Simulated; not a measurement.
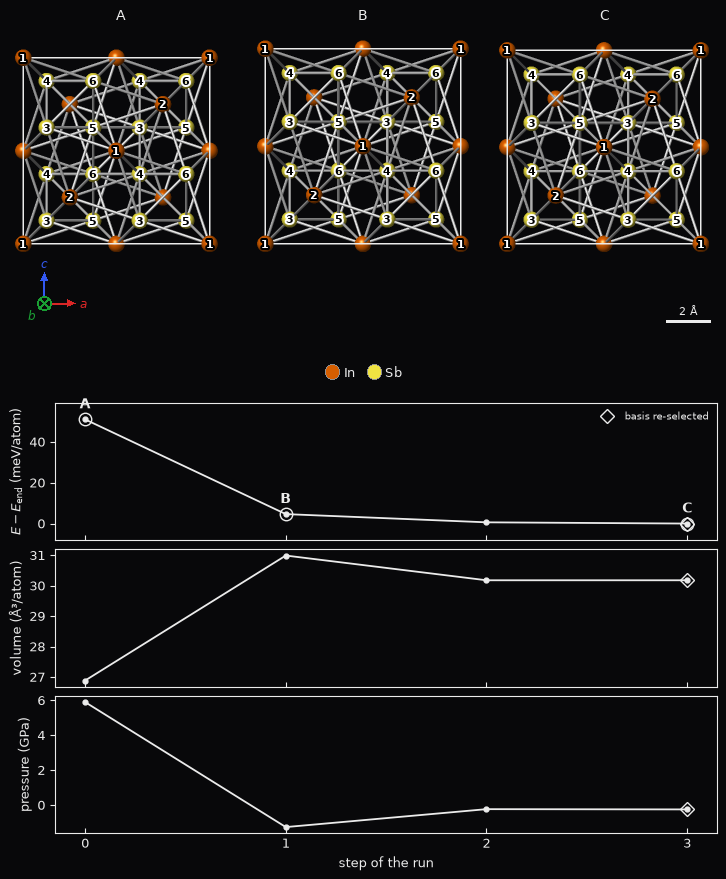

Frames of a relaxation of solid InSb2 (built on the cubic Laves (C15)_227 type) (coarse preliminary run), marked on the history of the run. The picture is a ball-and-stick view of the conventional cell (4 times the calculation's cell), seen along the b axis. Lengths and directions refer to the drawn axes.

Case: cubic Laves (C15) type (Fd-3m, No. 227).

The calculation used an electronic-structure code, DFT PBE, scalar-relativistic, plane waves, PAW. (plane-wave cutoff 420 eV; k-point mesh 4 × 4 × 4; occupations gaussian; smearing width 0.1 eV; no spin polarisation; cell and atoms relaxed; force threshold 0.04 eV/Å; at most 70 steps)

Question: What happens along the run?

Answer: The atoms keep their places relative to the cell (all moves are under 0.005 Å). Cell: a = b = c 8.641 → 8.980 Å (+3.9 %). Volume +12.3 %. Near-neighbour distances that change, for instance: In1–Sb3 3.582 → 3.723 Å, Sb3–Sb4 3.055 → 3.175 Å. The space group stays Fd-3m (No. 227). The energy falls by 51.0 meV per atom in 2 accepted moves (3 points after the start). All forces vanish by symmetry, so only the cell relaxes. The pressure goes from 5.90 to −0.25 GPa. At 1 point the geometry stayed and the basis and grid were re-selected for the new cell (energy shift of 0.6 meV per atom at most each time). From step 0 to 1: volume +15.3 %, energy −46.4 meV per atom. From step 1 to 3: volume −2.6 %, energy −4.6 meV per atom.

The PBE cell relaxation behind this (6 atoms in its input) took 9.1 s of wall time on one thread of Intel Xeon 6975P-C (Granite Rapids), with a peak memory of 0.49 GiB. The command was `dft run input.yaml --threads 1 --pin off --max-ram 2560MiB --backend cpu --events-out ev --progress --plain --runs-dir out`. The host was shared, so the time is rough. The program was a development build.
